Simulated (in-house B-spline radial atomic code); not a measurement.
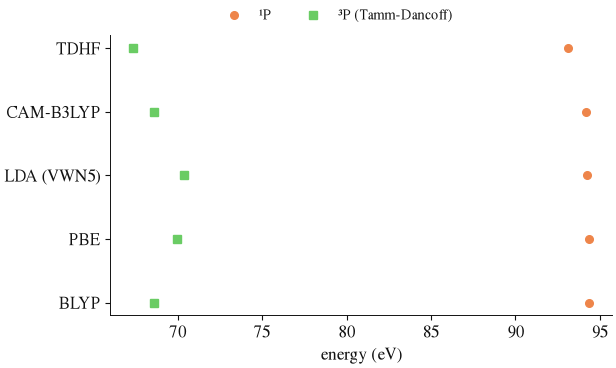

System: Zr²⁸⁺ in [Ne] 3s2. All runs are linear response, scalar-relativistic (spin-free X2C), without spin-orbit coupling, computed with an in-house B-spline radial code. The plot shows the lowest ¹P (full response) and ³P (Tamm-Dancoff) excitations, 3s→3p, by BLYP, CAM-B3LYP, LDA (VWN5), PBE and TDHF.

### How far do the methods spread?

The ¹P energy runs from 93.1 eV (TDHF) to 94.4 eV (BLYP), the ³P energy from 67.4 eV (TDHF) to 70.4 eV (LDA (VWN5)). The gap between the two (full singlet less Tamm-Dancoff triplet) is smallest for LDA (VWN5) (23.9 eV) and largest for BLYP (25.8 eV).

Time and hardware: 5 timed runs behind this needed 0.4 to 0.7 s of wall time each (median 0.4 s), on one thread of Arm Neoverse N1. The hosts were shared, so the times are rough.
